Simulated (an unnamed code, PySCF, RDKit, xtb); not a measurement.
# C3H7LiO: a search for the lowest isomer, part 3 of 3

Given the formula C3H7LiO and nothing else, which arrangement of the atoms is the most stable in the gas at 298.15 K, and what are its properties?

xtb, the unnamed code and PySCF; isolated molecules. The steps go on from the part before.

### 15 Electronic excitations (TD-CAM-B3LYP/def2-SVPD)

An in-house driver calls PySCF's response routines at TD-CAM-B3LYP/def2-SVPD; it has no typed input.

Log:

```text
coarse grid: 9760 points
cycle   1  E = -200.8430014245  dE =  3.186e-01  |g| = 9.283e-01  |ddm| = 4.128e+00
cycle   2  E = -200.3661630073  dE =  4.768e-01  |g| = 1.767e+00  |ddm| = 2.480e+00
cycle   3  E = -201.0220978276  dE = -6.559e-01  |g| = 1.219e-01  |ddm| = 1.773e+00
cycle   4  E = -201.0248266366  dE = -2.729e-03  |g| = 5.947e-02  |ddm| = 2.609e-01
cycle   5  E = -201.0256595037  dE = -8.329e-04  |g| = 4.977e-03  |ddm| = 9.788e-02
cycle   6  E = -201.0256677293  dE = -8.226e-06  |g| = 1.087e-03  |ddm| = 1.306e-02
final grid: 93288 points
cycle   7  E = -201.0706604575  dE = -7.168e-05  |g| = 7.424e-03  |ddm| = 6.218e-02
cycle   8  E = -201.0706524319  dE =  8.026e-06  |g| = 1.012e-02  |ddm| = 1.568e-02
cycle   9  E = -201.0706707410  dE = -1.831e-05  |g| = 8.328e-04  |ddm| = 8.031e-03
cycle  10  E = -201.0706708800  dE = -1.390e-07  |g| = 3.460e-04  |ddm| = 1.202e-03
cycle  11  E = -201.0706709100  dE = -3.000e-08  |g| = 6.934e-05  |ddm| = 4.780e-04
cycle  12  E = -201.0706709116  dE = -1.582e-09  |g| = 1.218e-05  |ddm| = 1.272e-04
cycle  13  E = -201.0706709117  dE = -6.253e-11  |g| = 5.411e-06  |ddm| = 3.325e-05
converged SCF energy = -201.0706709117

Static polarisability (au): isotropic 53.994, principal 48.277 54.288 59.419

Singlet excitations
state   eV       nm        f      main configurations
  1   3.9270    315.7   0.01763   H->L 0.93
  2   3.9612    313.0   0.02034   H-1->L 0.93
  3   5.4917    225.8   0.00611   H->L+1 0.60, H-1->L+2 0.32
  4   5.5001    225.4   0.00037   H-1->L+1 0.89
  5   5.5132    224.9   0.00017   H->L+2 0.89
  6   5.8873    210.6   0.10418   H-1->L+2 0.53, H->L+1 0.23, H->L+3 0.21
  7   6.0761    204.1   0.02784   H-1->L+3 0.96
  8   6.0871    203.7   0.02765   H->L+3 0.74, H->L+1 0.12, H-1->L+2 0.11

Triplet excitations (Tamm-Dancoff, eV): 3.9124 3.9449 5.3402
```

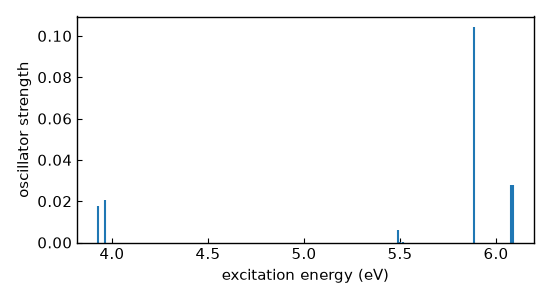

Vertical excitations as sticks.

The roots found:

```csv
excited state,energy (eV),strength
1,3.927,0.0176
2,3.961,0.0203
3,5.492,0.0061
4,5.500,0.0004
5,5.513,0.0002
6,5.887,0.1042
7,6.076,0.0278
8,6.087,0.0277
```

### 16 NMR shieldings (GIAO PBE0/pcSseg-1)

An in-house driver calls PySCF's response routines at GIAO PBE0/pcSseg-1; it has no typed input.

Log:

```text
coarse grid: 9760 points
cycle   1  E = -200.8083684810  dE =  2.907e-01  |g| = 9.636e-01  |ddm| = 2.719e+00
cycle   2  E = -198.2083133835  dE =  2.600e+00  |g| = 2.775e+00  |ddm| = 2.941e+00
cycle   3  E = -200.9629332272  dE = -2.755e+00  |g| = 3.863e-01  |ddm| = 2.775e+00
cycle   4  E = -200.9912640411  dE = -2.833e-02  |g| = 1.882e-01  |ddm| = 3.863e-01
cycle   5  E = -200.9996405199  dE = -8.376e-03  |g| = 2.104e-02  |ddm| = 1.428e-01
cycle   6  E = -200.9997422814  dE = -1.018e-04  |g| = 5.196e-03  |ddm| = 2.184e-02
cycle   7  E = -200.9997471233  dE = -4.842e-06  |g| = 1.531e-03  |ddm| = 4.578e-03
final grid: 93288 points
cycle   8  E = -201.0378659950  dE = -5.098e-05  |g| = 1.684e-02  |ddm| = 2.728e-02
cycle   9  E = -201.0377649277  dE =  1.011e-04  |g| = 2.915e-02  |ddm| = 3.092e-02
cycle  10  E = -201.0379154736  dE = -1.505e-04  |g| = 2.008e-03  |ddm| = 2.031e-02
cycle  11  E = -201.0379163309  dE = -8.573e-07  |g| = 5.621e-04  |ddm| = 1.994e-03
cycle  12  E = -201.0379164097  dE = -7.881e-08  |g| = 7.349e-05  |ddm| = 5.095e-04
cycle  13  E = -201.0379164107  dE = -1.014e-09  |g| = 2.636e-05  |ddm| = 6.761e-05
cycle  14  E = -201.0379164109  dE = -1.467e-10  |g| = 6.581e-06  |ddm| = 1.886e-05
converged SCF energy = -201.0379164109

GIAO shielding tensors (ppm)
atom      isotropic    diamagn.    paramagn.     s11        s22        s33       span
  0 C      117.659     235.490    -117.831     95.898    100.948    156.130     60.232
  1 C      153.117     248.233     -95.115    132.722    141.672    184.957     52.235
  2 C      153.116     247.474     -94.358    132.720    141.673    184.956     52.236
  3 Li      90.120     101.806     -11.686     81.319     81.339    107.702     26.383
  4 O      236.959     398.136    -161.177    193.415    207.098    310.366    116.951
  5 H       27.191      29.217      -2.026     23.922     26.216     31.435      7.513
  6 H       30.218      30.553      -0.335     27.223     27.978     35.453      8.230
  7 H       30.520      29.896       0.624     26.637     28.430     36.494      9.856
  8 H       30.728      30.567       0.160     28.486     29.577     34.120      5.634
  9 H       30.520      28.861       1.660     26.638     28.429     36.494      9.856
 10 H       30.218      29.126       1.092     27.223     27.978     35.453      8.230
 11 H       30.728      29.741       0.987     28.486     29.577     34.120      5.634
```

Isotropic shieldings, averaged over atoms that the bond graph makes equivalent (absolute, not shifts):

```csv
atoms,shielding (ppm)
C1,117.7
"C2, C3",153.1
Li4,90.1
O5,237.0
H6,27.19
"H7, H8, H9, H10, H11, H12",30.49
```

### 17 The cation at the same geometry (PBE0/def2-TZVPD)

The input, input.yaml:

```yaml
crystal:
  periodic: [false, false, false]
  atoms:
    - {symbol: C, position_ang: [0.368799, 0.471935, 0.762017]}
    - {symbol: C, position_ang: [0.142227, 1.451986, -0.398595]}
    - {symbol: C, position_ang: [1.761232, 0.671985, 1.378429]}
    - {symbol: Li, position_ang: [0.053081, -2.322232, -0.176731]}
    - {symbol: O, position_ang: [0.199240, -0.832574, 0.343922]}
    - {symbol: H, position_ang: [-0.372941, 0.719313, 1.546379]}
    - {symbol: H, position_ang: [-0.855242, 1.303412, -0.820951]}
    - {symbol: H, position_ang: [0.233149, 2.496027, -0.079641]}
    - {symbol: H, position_ang: [0.877128, 1.263777, -1.188731]}
    - {symbol: H, position_ang: [1.902952, 1.691452, 1.753419]}
    - {symbol: H, position_ang: [1.904229, -0.026146, 2.207626]}
    - {symbol: H, position_ang: [2.530341, 0.467515, 0.625780]}
basis:
  gaussian:
    orbitals: def2-TZVPD
total_charge: 1
magnetization:
  spin_polarized: true
  initial_magnetization: 1
hamiltonian:
  xc: {name: PBE0}
```

On the command line:

```console
dft run input.yaml --threads 2 --pin off --max-ram 4350MiB --events-out events.jsonl --progress --plain --runs-dir runs
```

Log, shortened:

```text
Warning: RAYON_NUM_THREADS=2 ignored (pool sized by the plan → 2); use --threads N
[... 2 set-up lines as earlier in the session ...]
[...]
1228 factors; their error is unknown
[...]
mean field -5465.32398519 eV, -200.8469519262 hartree, gradient 5.4e-6 eV, S^2 0.755291; 2 other end points of the search recorded, 0 dependent functions left out
reference -5465.32402207 eV, -200.8469532813 hartree; 18, 17 occupied and 213, 214 virtual orbitals, 1228 factors
Total energy: -5465.32402207 eV, -200.8469532813 hartree
```

Wall time 47 s (2 threads of Intel Xeon Platinum 8488C (Sapphire Rapids), shared host); peak memory 0.94 GiB.

Difference from the parent: 7.90 eV.

### 18 The anion at the same geometry (PBE0/def2-TZVPD)

The input, input.yaml:

```yaml
crystal:
  periodic: [false, false, false]
  atoms:
    - symbol: C
      position_ang: [0.368799, 0.471935, 0.762017]
    - symbol: C
      position_ang: [0.142227, 1.451986, -0.398595]
    - symbol: C
      position_ang: [1.761232, 0.671985, 1.378429]
    - symbol: Li
      position_ang: [0.053081, -2.322232, -0.176731]
    - symbol: O
      position_ang: [0.199240, -0.832574, 0.343922]
    - symbol: H
      position_ang: [-0.372941, 0.719313, 1.546379]
    - symbol: H
      position_ang: [-0.855242, 1.303412, -0.820951]
    - symbol: H
      position_ang: [0.233149, 2.496027, -0.079641]
    - symbol: H
      position_ang: [0.877128, 1.263777, -1.188731]
    - symbol: H
      position_ang: [1.902952, 1.691452, 1.753419]
    - symbol: H
      position_ang: [1.904229, -0.026146, 2.207626]
    - symbol: H
      position_ang: [2.530341, 0.467515, 0.625780]
basis:
  gaussian:
    orbitals: def2-TZVPD
total_charge: -1
magnetization:
  spin_polarized: true
  initial_magnetization: 1
scf:
  lower_state_search: "off"
hamiltonian:
  xc: pbe0
```

On the command line:

```console
dft run input.yaml --threads 2 --pin off --max-ram 4350MiB --events-out events.jsonl --progress --plain --runs-dir runs
```

Log, shortened:

```text
Warning: RAYON_NUM_THREADS=2 ignored (pool sized by the plan → 2); use --threads N
[... 2 set-up lines as earlier in the session ...]
[...]
1228 factors; their error is unknown
[...]
mean field -5473.53555797 eV, -201.1487216596 hartree, gradient 4.5e-6 eV, S^2 0.750173; 0 other end points of the search recorded, 0 dependent functions left out
reference -5473.53563013 eV, -201.1487243117 hartree; 19, 18 occupied and 212, 213 virtual orbitals, 1228 factors
Total energy: -5473.53563013 eV, -201.1487243117 hartree
Checks for a lower state left out: stability, starts, cluster_reference, orbital_swaps, neighbouring_geometries, increment
```

Wall time 5.1 s (2 threads of Intel Xeon Platinum 8488C (Sapphire Rapids), shared host); peak memory 0.65 GiB.

Parent less the species with the added electron: 0.31 eV.

### 19 The triplet at the same geometry (PBE0/def2-TZVPD)

The input, input.yaml:

```yaml
crystal:
  periodic: [false, false, false]
  atoms:
    - {symbol: C, position_ang: [0.368799, 0.471935, 0.762017]}
    - {symbol: C, position_ang: [0.142227, 1.451986, -0.398595]}
    - {symbol: C, position_ang: [1.761232, 0.671985, 1.378429]}
    - {symbol: Li, position_ang: [0.053081, -2.322232, -0.176731]}
    - {symbol: O, position_ang: [0.199240, -0.832574, 0.343922]}
    - {symbol: H, position_ang: [-0.372941, 0.719313, 1.546379]}
    - {symbol: H, position_ang: [-0.855242, 1.303412, -0.820951]}
    - {symbol: H, position_ang: [0.233149, 2.496027, -0.079641]}
    - {symbol: H, position_ang: [0.877128, 1.263777, -1.188731]}
    - {symbol: H, position_ang: [1.902952, 1.691452, 1.753419]}
    - {symbol: H, position_ang: [1.904229, -0.026146, 2.207626]}
    - {symbol: H, position_ang: [2.530341, 0.467515, 0.625780]}
basis:
  gaussian:
    orbitals: def2-TZVPD
total_charge: 0
magnetization:
  spin_polarized: true
  initial_magnetization: 2
hamiltonian:
  xc: pbe0
```

On the command line:

```console
dft run input.yaml --threads 2 --pin off --max-ram 4350MiB --events-out events.jsonl --progress --plain --runs-dir runs
```

Log, shortened:

```text
Warning: RAYON_NUM_THREADS=2 ignored (pool sized by the plan → 2); use --threads N
[... 2 set-up lines as earlier in the session ...]
[...]
1228 factors; their error is unknown
[...]
mean field -5469.44239133 eV, -200.9983005603 hartree, gradient 1.7e-6 eV, S^2 2.004663; 2 other end points of the search recorded, 0 dependent functions left out
reference -5469.44244070 eV, -200.9983023743 hartree; 19, 17 occupied and 212, 214 virtual orbitals, 1228 factors
Total energy: -5469.44244070 eV, -200.9983023743 hartree
```

It took 57 s on 2 threads of Intel Xeon Platinum 8488C (Sapphire Rapids), shared host; peak memory 0.95 GiB.

It lies 3.78 eV above the singlet.

### 20 Results

The summary covers parts 1 to 3.

| quantity | value |
| --- | --- |
| lowest structure found | [Li][O]C(C)C, singlet, Cs |
| next finalist | [Li][O]CCC, singlet, 3.7 kcal/mol higher in G |
| share at equilibrium, among the finalists | 99.7 % |
| funnel | 86 starts, 64 minima at GFN2-xTB, 19 screening runs, 3 relaxed, 3 ranked |
| harmonic wavenumbers, lowest and highest (B3LYP-D3(BJ)/6-311G**) | 126 and 3085 cm⁻¹ |
| rotational constants, same geometry | 0.2666, 0.157, 0.1101 cm⁻¹ |
| dipole moment (PBE0/def2-TZVPD) | 5.42 D |
| HOMO energy (PBE0/def2-TZVPD) | -5.80 eV |
| LUMO energy (PBE0/def2-TZVPD) | -1.01 eV |
| HOMO–LUMO gap (PBE0/def2-TZVPD) | 4.78 eV |
| lowest excitation (TD-CAM-B3LYP/def2-SVPD) | 3.93 eV (f = 0.018) |
| strongest of the states computed, same level | 5.89 eV (f = 0.104) |
| lowest triplet excitation, same level, Tamm-Dancoff | 3.91 eV |
| vertical ionisation energy | 7.90 eV |
| vertical electron affinity | 0.31 eV |
| vertical triplet less singlet | +3.78 eV |

In words: `[Li][O]C(C)C` comes out lowest. Among the finalists first place is clear (3.7 kcal/mol); structures outside the list aren't covered. GFN2-xTB, HF/STO-3G, r2SCAN-D4/def2-SVP, B3LYP-D3(BJ)/6-311G**, HF/def2-SVP and MP2/def2-SVP already put its bonding pattern lowest among the structures in one piece. 9 minima inside the window were never screened. The search is not exhaustive (a finite list of starts, one conformer a finalist), so a lower isomer can't be ruled out. Patterns outside the rules of the enumeration were met only by chance. Bonds to the alkali or alkaline-earth atom are largely ionic, and its place along soft bends is ill-defined. The lowest isomer need not be the one that is made and kept in a bottle, which depends on barriers.
